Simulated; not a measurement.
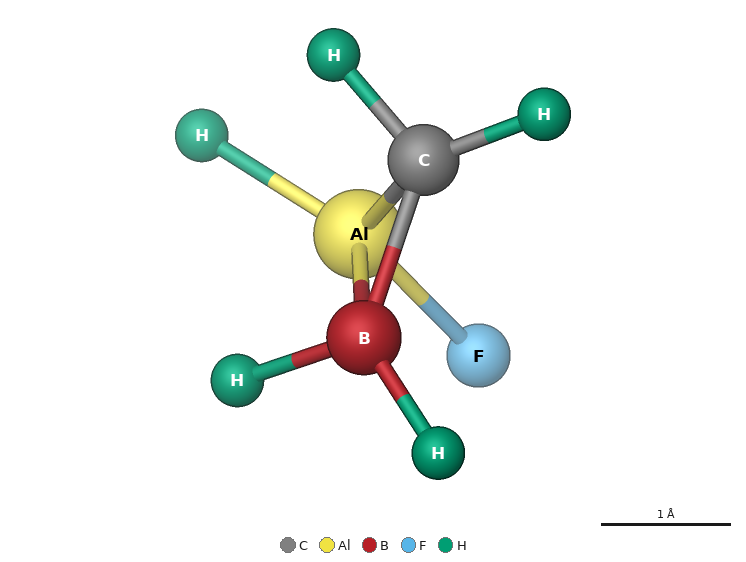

Depth is shown by fading: the farther an atom, the more it takes the colour of the background. The computed structure is the end point of a PBE0-D4/def2-TZVP optimisation. No frequency run is at hand to confirm it as a minimum. Masses are those of the most abundant isotopes; constants are for the rigid equilibrium geometry.

Question: What kind of rotor is it, and what are its rotational constants in GHz?

Answer: An asymmetric top (C1): A = 12.2, B = 3.91, C = 3.53 GHz. Ray's parameter κ is −0.91, close to the prolate limit.

Time and hardware: a run of the PBE0-D4/def2-TZVP calculation behind this (9 atoms in its input) needed 16 s (wall time) on 2 threads of Intel Xeon 6975P-C. The host was shared with other jobs. The program was a development build.
